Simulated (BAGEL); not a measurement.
# BNH2F (SMILES N[B]F) at UHF/3-21G (density fitting with qzvpp-jkfit)

What is the vertical ionisation energy of BNH2F at UHF/3-21G (density fitting with qzvpp-jkfit)? 

The results are computed with BAGEL 1.2.2.

1 further run of the same task is left out (set aside as unsound or not needed).

**1. The structure to begin with**

The species is BNH2F (5 atoms), meant as a doublet with charge 0. As SMILES, `N[B]F`. The coordinates come from a PBE0-D4/def2-TZVP relaxation. This is one conformer, not always the lowest.

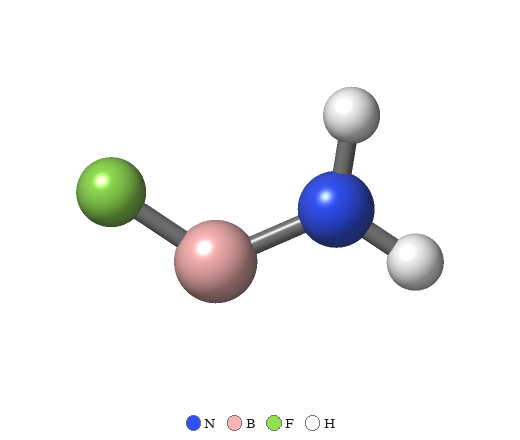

Viewed from a chosen angle; nitrogen blue, boron pink, fluorine green, hydrogen white.

**2. A single-point energy at UHF/3-21G (density fitting with qzvpp-jkfit)**

job.json

```json
{ "bagel": [

{
  "title": "molecule",
  "basis": "3-21g",
  "df_basis": "qzvpp-jkfit",
  "angstrom": "true",
  "geometry": [
    { "atom": "N", "xyz": [      -0.315200,       0.284600,      -0.298300 ] },
    { "atom": "B", "xyz": [       0.256800,      -0.904700,       0.119300 ] },
    { "atom": "F", "xyz": [       1.186500,      -0.957100,       1.060600 ] },
    { "atom": "H", "xyz": [      -1.019600,       0.322000,      -1.012000 ] },
    { "atom": "H", "xyz": [      -0.058500,       1.181700,       0.088900 ] }
  ]
},

{
  "title": "uhf",
  "nopen": 1
},

{
  "title": "print",
  "file": "orbitals.molden",
  "orbitals": "true"
}

]}
```

On the command line:

```
$ BAGEL_NUM_THREADS=1 BAGEL job.json > job.out
```

What it wrote:

```text
* using 1 threads per process

  ===============================================================
  ===============================================================

  *** Geometry ***

  { "atom" : "N", "xyz" : [     -0.595642,      0.537816,     -0.563705 ] },
  { "atom" : "B", "xyz" : [      0.485282,     -1.709635,      0.225444 ] },
  { "atom" : "F", "xyz" : [      2.242160,     -1.808657,      2.004244 ] },
  { "atom" : "H", "xyz" : [     -1.926765,      0.608492,     -1.912403 ] },
  { "atom" : "H", "xyz" : [     -0.110549,      2.233089,      0.167997 ] },

  Number of auxiliary basis functions:      265

  Since a DF basis is specified, we compute 2- and 3-index integrals:
    o Being stored without compression. Storage requirement is 0.002 GB

  Number of basis functions:       31
  Number of electrons      :       23

    * METHOD: MOLECULE                             0.05

  *** Open-shell HF ***

  === Nuclear Repulsion ===
    58.8227885921

      * DIIS with orbital gradients will be used.

  === UHF iteration (3-21g) ===
      0       -178.67360872          0.08220733           0.01
      1       -178.77544391          0.04314745           0.00
      2       -178.79845577          0.02319371           0.01
      3       -178.80662540          0.00183494           0.01
      4       -178.80712907          0.00059258           0.01
      5       -178.80717207          0.00019948           0.01
      6       -178.80719559          0.00004196           0.01
      7       -178.80720006          0.00002089           0.01
      8       -178.80720204          0.00000943           0.01
      9       -178.80720252          0.00000453           0.01
     10       -178.80720260          0.00000146           0.01
     11       -178.80720261          0.00000095           0.00
     12       -178.80720261          0.00000040           0.00
     13       -178.80720261          0.00000020           0.00
     14       -178.80720261          0.00000009           0.01
     15       -178.80720261          0.00000006           0.01
     16       -178.80720261          0.00000003           0.01
     17       -178.80720261          0.00000001           0.01
    * SCF iteration converged.

    * S^2 (UHF) is 0.7546

    * Permanent dipole moment:
           (    0.593046,    -0.737644,     0.502227) a.u.

    * METHOD: UHF                                  0.25

    * METHOD: PRINT                                0.00

  ===============================================================
```

It took 0.47 s on 1 thread of Intel Xeon 6975P-C (Granite Rapids), shared host; peak memory 0.079 GiB.

**3. The singlet cation**

input.json

```json
{ "bagel" : [

{
  "title" : "molecule",
  "basis" : "3-21g",
  "df_basis" : "qzvpp-jkfit",
  "angstrom" : "true",
  "geometry" : [
    { "atom" : "N", "xyz" : [   -0.315200,    0.284600,   -0.298300 ] },
    { "atom" : "B", "xyz" : [    0.256800,   -0.904700,    0.119300 ] },
    { "atom" : "F", "xyz" : [    1.186500,   -0.957100,    1.060600 ] },
    { "atom" : "H", "xyz" : [   -1.019600,    0.322000,   -1.012000 ] },
    { "atom" : "H", "xyz" : [   -0.058500,    1.181700,    0.088900 ] }
  ]
},
{
  "title" : "hf",
  "charge" : 1
},
{
  "title" : "print",
  "file" : "orbitals.molden",
  "orbitals" : "true"
}

]}
```

On the command line:

```
$ BAGEL_NUM_THREADS=1 BAGEL input.json > input.out
```

What it wrote:

```text
* using 1 threads per process

  ===============================================================
  ===============================================================

  *** Geometry ***

  { "atom" : "N", "xyz" : [     -0.595642,      0.537816,     -0.563705 ] },
  { "atom" : "B", "xyz" : [      0.485282,     -1.709635,      0.225444 ] },
  { "atom" : "F", "xyz" : [      2.242160,     -1.808657,      2.004244 ] },
  { "atom" : "H", "xyz" : [     -1.926765,      0.608492,     -1.912403 ] },
  { "atom" : "H", "xyz" : [     -0.110549,      2.233089,      0.167997 ] },

  Number of auxiliary basis functions:      265

  Since a DF basis is specified, we compute 2- and 3-index integrals:
    o Being stored without compression. Storage requirement is 0.002 GB

  Number of basis functions:       31
  Number of electrons      :       23

    * METHOD: MOLECULE                             0.05

  *** RHF ***

  === Nuclear Repulsion ===
    58.8227885921

      * DIIS with orbital gradients will be used.

  === RHF iteration (3-21g) ===
      0       -178.36105260          0.04144989           0.00
      1       -178.45723479          0.02595866           0.00
      2       -178.49468968          0.00265591           0.00
      3       -178.49560343          0.00100925           0.00
      4       -178.49573567          0.00047612           0.00
      5       -178.49576961          0.00009196           0.01
      6       -178.49577178          0.00001773           0.00
      7       -178.49577185          0.00000242           0.00
      8       -178.49577185          0.00000093           0.00
      9       -178.49577185          0.00000044           0.00
     10       -178.49577185          0.00000008           0.00
     11       -178.49577185          0.00000002           0.00
     12       -178.49577185          0.00000001           0.00
    * SCF iteration converged.

    * Permanent dipole moment:
           (    1.106639,     0.253531,     1.164686) a.u.

    * METHOD: HF                                   0.11

    * METHOD: PRINT                                0.00

  ===============================================================
```

Wall time 0.33 s (1 thread of Intel Xeon 6975P-C (Granite Rapids), shared host); peak memory 0.079 GiB.

**4. Results**

At UHF/3-21G (density fitting with qzvpp-jkfit):

| quantity | value |
| --- | --- |
| doublet BNH2F: total energy | -178.80720 Eh |
| doublet BNH2F: dipole moment | 2.72 D |
| doublet BNH2F: ⟨S²⟩ | 0.755 |
| singlet cation: total energy | -178.49577 Eh |
| singlet cation: HOMO energy | -19.77 eV |
| singlet cation: LUMO energy | -7.55 eV |
| singlet cation: HOMO–LUMO gap | 12.22 eV |
| vertical ionisation energy (to the singlet cation) | 8.474 eV |

In words: Removing an electron at fixed nuclei costs 8.47 eV (195 kcal/mol). Only the singlet of the ionised species was computed; a triplet could lie lower.
